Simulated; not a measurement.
## Electronic structure of C$_{2}$H$_{8}$FGeN in real space

```yaml
atoms:
  - { symbol: N, position_ang: [-1.8908, 0.1857, -0.7722] }
  - { symbol: Ge, position_ang: [-0.6110, -1.0998, -0.4827] }
  - { symbol: C, position_ang: [0.8890, -0.4523, 0.6381] }
  - { symbol: C, position_ang: [1.0954, 1.0308, 0.4489] }
  - { symbol: F, position_ang: [1.1119, 1.3409, -0.9002] }
  - { symbol: H, position_ang: [-2.4530, 0.4286, 0.0383] }
  - { symbol: H, position_ang: [-1.5244, 1.0390, -1.1869] }
  - { symbol: H, position_ang: [-1.3113, -2.2756, 0.2269] }
  - { symbol: H, position_ang: [-0.0763, -1.5402, -1.8552] }
  - { symbol: H, position_ang: [1.7974, -1.0144, 0.3677] }
  - { symbol: H, position_ang: [0.6755, -0.6640, 1.6981] }
  - { symbol: H, position_ang: [2.0466, 1.3845, 0.8831] }
  - { symbol: H, position_ang: [0.2715, 1.6019, 0.9108] }
```

These are results of an electronic-structure code, RKS PBE0-D4/def2-SVP, not measurements.

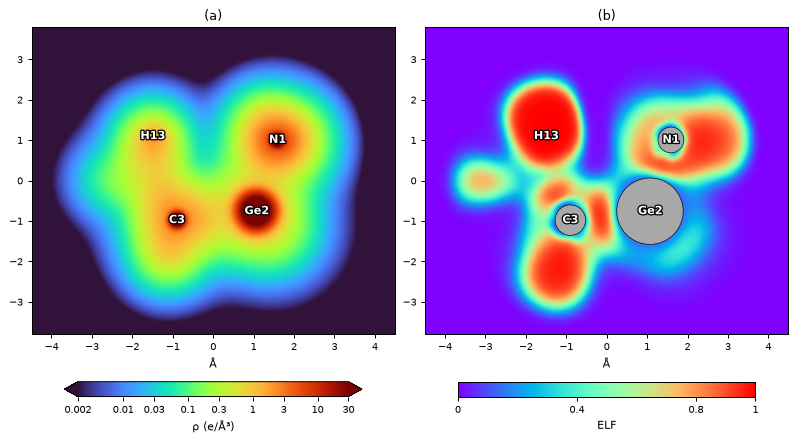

Figure 1. (a) electron density; (b) ELF on the plane of atoms N1, Ge2 and C3. Grey discs cover the atomic cores in the ELF map.

Q: What do the fields say about this system?

A:
- Atoms in the plane: N, Ge, C and H.
- Ge–N (1.84 Å): the density is about 0.96 e/Å³ at the midpoint; the ELF peaks at about 0.90 in the valence shell of N, 0.6 Å from its nucleus, and is about 0.50 at the midpoint.
- C–Ge (1.98 Å): ρ at the midpoint is about 0.85 e/Å³; the ELF peaks at about 0.95 in the valence shell of C, 0.7 Å from its nucleus, and is about 0.70 at the midpoint.
- The ELF also peaks beside N1, away from the bonds: lone-pair regions.

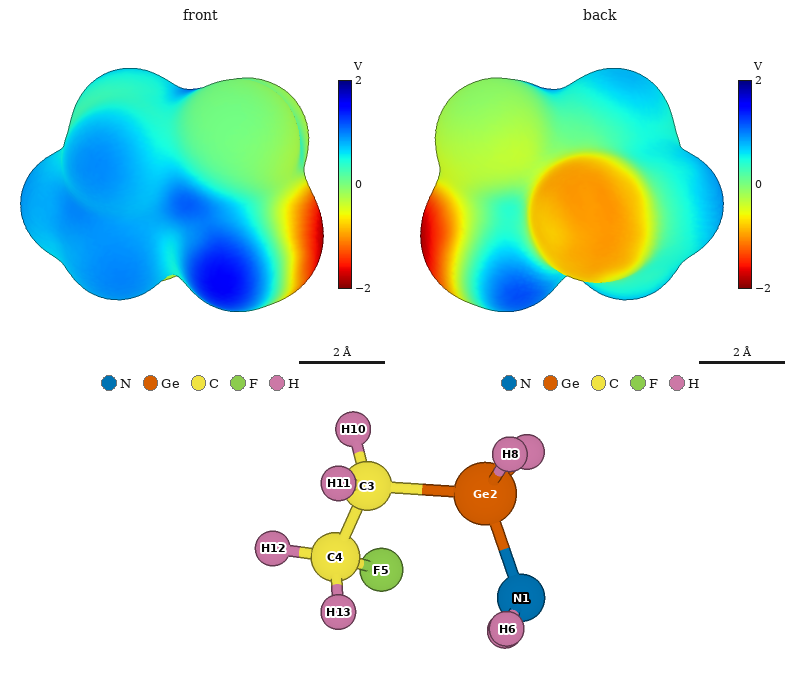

Figure 2. The electrostatic potential painted on the density surface at 0.002 e/bohr³, seen from the front and from behind; red is negative and blue positive. The bare structure is drawn below in the same view.

Q: Where is the surface potential most negative and most positive?

A: The most negative region (about −1.8 V) lies over N1, the most positive (about +1.5 V) over H6. N1 is a likely acceptor of a hydrogen bond.

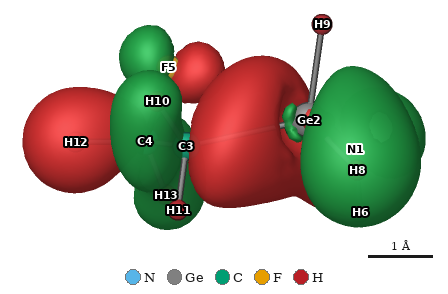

Figure 3. The HOMO−1 at ±0.1 Å⁻³ᐟ² (green and red are the two phases), seen from one side.

Q: Where does this orbital lie, and at what energy?

A: Its weight (Hirshfeld) is mainly on Ge2 (about 25 %), C3 (about 20 %), H8 (about 15 %), C4 (about 10 %), N1 (about 10 %) and H12 (about 10 %). Its energy is −8.79 eV.

The PBE0-D4/def2-SVP relaxation behind this (13 atoms in its input) took 54 s of wall time on 2 threads of Intel Xeon 6975P-C (Granite Rapids), with a peak memory of 0.36 GiB. Launch command: `dft run input.yaml --threads 2 --pin off --max-ram 3072MiB --backend cpu --events-out ev --progress --plain --runs-dir out`. The host was shared, so the time is rough. The program was a development build.
